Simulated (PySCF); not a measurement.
**NMR shielding calculation, with input and output: C$_{5}$H$_{10}$O$_{4}$Si**

- system: C$_{5}$H$_{10}$O$_{4}$Si
- method: GIAO KT3/def2-SVP NMR shielding, non-relativistic, gas phase (PySCF 2.14.0)

The geometry comes from this level: GFN1-xTB. Figures and captions count atoms from 1; the log counts them from 0 in places.

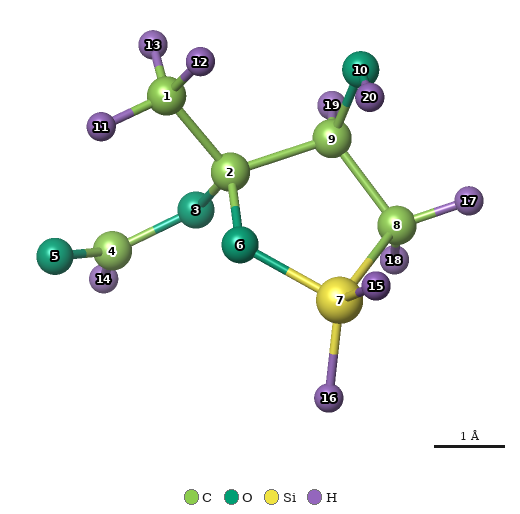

The structure as given in the input (ball-and-stick view, seen at a tilt; atoms are numbered from 1 in the order of the input). Bond lengths as drawn: C–C 1.52 to 1.57 Å, C–H 1.09 to 1.11 Å, C–O 1.19 to 1.44 Å, C–Si 1.93 Å, H–O 0.97 Å, H–Si 1.44 to 1.45 Å and O–Si 1.64 Å.

## Results in brief

```tsv
quantity	value
outcome	converged
total energy	−795.905149 hartree
HOMO	−6.24 eV
LUMO	−0.85 eV
dipole moment	2.50 D
isotropic shielding, C	51.9 to 172.9 ppm
isotropic shielding, O	−65.5 to 269.2 ppm
isotropic shielding, Si	424.2 ppm
isotropic shielding, H	24.1 to 32.0 ppm
hardware	1 CPU thread, shared host
wall time	52 s
peak memory	0.78 GiB
```

## Input
```
{"job": {"xc": "KT3", "basis": "def2-SVP", "kind": "nmr", "pop": false}, "charge": 0, "multiplicity": 1}
C      1.574931    -0.691375     1.015960
C      0.489326    -0.222315     0.059927
O      0.808220    -0.549959    -1.303696
C      1.909754    -0.088373    -1.894526
O      2.782660     0.552749    -1.393889
O      0.297342     1.172043     0.172279
Si    -1.199136     1.816421     0.007367
C     -1.987005     0.077534    -0.288227
C     -0.915291    -0.881932     0.296360
O     -1.121524    -1.095971     1.671031
H      2.470955    -0.093044     0.871285
H      1.227070    -0.569980     2.039743
H      1.796923    -1.740631     0.831157
H      1.899522    -0.411108    -2.954733
H     -1.580756     2.466719     1.242662
H     -1.250355     2.714381    -1.121919
H     -2.951660    -0.175602     0.160757
H     -2.092941    -0.150536    -1.357699
H     -0.933909    -1.870327    -0.180696
H     -1.229275    -0.248017     2.123820
```

The first line tells a small driver script what to run in PySCF; the rest is the geometry in Å.

Launch command:
```bash
OMP_NUM_THREADS=1 python <driver script> task.json out
```

## What the program printed
```
coarse grid: 17600 points
cycle   1  E = -795.3067784147  dE =  1.507e+00  |g| = 1.419e+00  |ddm| = 4.750e+00
cycle   2  E = -793.7261072437  dE =  1.581e+00  |g| = 3.047e+00  |ddm| = 5.062e+00
cycle   3  E = -795.6018395541  dE = -1.876e+00  |g| = 6.985e-01  |ddm| = 4.176e+00
cycle   4  E = -795.6977799092  dE = -9.594e-02  |g| = 2.300e-01  |ddm| = 7.712e-01
cycle   5  E = -795.7069248869  dE = -9.145e-03  |g| = 7.411e-02  |ddm| = 2.288e-01
cycle   6  E = -795.7081216019  dE = -1.197e-03  |g| = 2.178e-02  |ddm| = 9.180e-02
cycle   7  E = -795.7082274189  dE = -1.058e-04  |g| = 7.217e-03  |ddm| = 2.978e-02
cycle   8  E = -795.7082376629  dE = -1.024e-05  |g| = 2.222e-03  |ddm| = 9.484e-03
cycle   9  E = -795.7082385719  dE = -9.090e-07  |g| = 7.376e-04  |ddm| = 2.758e-03
final grid: 166520 points
cycle  10  E = -795.9050181002  dE = -1.728e-04  |g| = 2.641e-02  |ddm| = 1.060e-01
cycle  11  E = -795.9047243071  dE =  2.938e-04  |g| = 4.697e-02  |ddm| = 6.955e-02
cycle  12  E = -795.9051419538  dE = -4.176e-04  |g| = 5.490e-03  |ddm| = 4.726e-02
cycle  13  E = -795.9051477849  dE = -5.831e-06  |g| = 2.134e-03  |ddm| = 6.061e-03
cycle  14  E = -795.9051486698  dE = -8.849e-07  |g| = 4.545e-04  |ddm| = 2.024e-03
cycle  15  E = -795.9051487137  dE = -4.392e-08  |g| = 1.532e-04  |ddm| = 6.138e-04
cycle  16  E = -795.9051487185  dE = -4.805e-09  |g| = 3.973e-05  |ddm| = 2.002e-04
cycle  17  E = -795.9051487188  dE = -3.070e-10  |g| = 1.355e-05  |ddm| = 5.343e-05
```

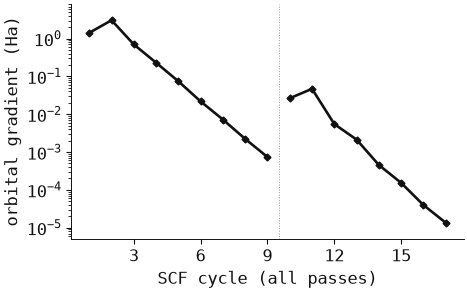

Convergence of the self-consistent field: orbital gradient against the SCF cycle. The dotted line marks the change from a coarse to the final integration grid. The first 9 cycles use a coarse grid, the final grid takes over at cycle 10, and the field converges after 17 cycles in all.

```
converged SCF energy = -795.9051487188

GIAO shielding tensors (ppm)
atom      isotropic    diamagn.    paramagn.     s11        s22        s33       span
  0 C      172.872     249.264     -76.393    158.813    169.058    190.743     31.930
  1 C       80.360     254.330    -173.970     73.338     76.339     91.404     18.066
  2 O       93.505     405.013    -311.508    -44.313    129.623    195.205    239.518
  3 C       51.943     252.234    -200.291    -36.348     88.376    103.802    140.150
  4 O      -65.466     398.273    -463.739   -318.473   -172.400    294.475    612.948
  5 O      246.213     399.713    -153.501    196.118    263.082    279.438     83.321
  6 Si     424.158     883.719    -459.561    373.056    404.261    495.157    122.101
  7 C      170.032     251.613     -81.581    149.336    163.085    197.674     48.337
  8 C      115.030     253.727    -138.697     97.593    113.634    133.863     36.270
  9 O      269.249     387.519    -118.270    231.456    279.548    296.744     65.287
 10 H       28.690      31.572      -2.883     23.858     28.471     33.739      9.881
 11 H       30.056      32.574      -2.518     25.442     30.235     34.491      9.048
 12 H       30.637      31.301      -0.664     27.305     27.816     36.791      9.486
 13 H       24.056      27.901      -3.845     19.256     23.769     29.143      9.887
 14 H       26.883      31.829      -4.947     23.430     24.370     32.848      9.417
 15 H       26.968      31.277      -4.308     23.260     24.784     32.862      9.602
 16 H       30.544      30.264       0.280     26.632     28.249     36.751     10.119
 17 H       29.803      32.318      -2.515     25.840     27.002     36.566     10.726
 18 H       27.671      33.144      -5.472     25.169     26.536     31.309      6.140
 19 H       31.997      35.303      -3.306     24.674     30.713     40.603     15.929
```

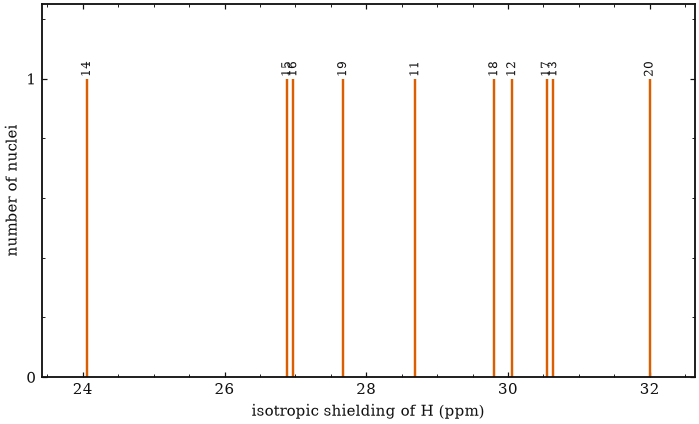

Isotropic shieldings of the hydrogen nuclei in this fixed geometry, labelled by atom number; shielding grows to the right, so chemical shift grows to the left. The least shielded is H14 (24.1 ppm), the most shielded H20 (32.0 ppm).

Hardware used: one thread of Arm Neoverse V1. The machine was shared with other jobs.
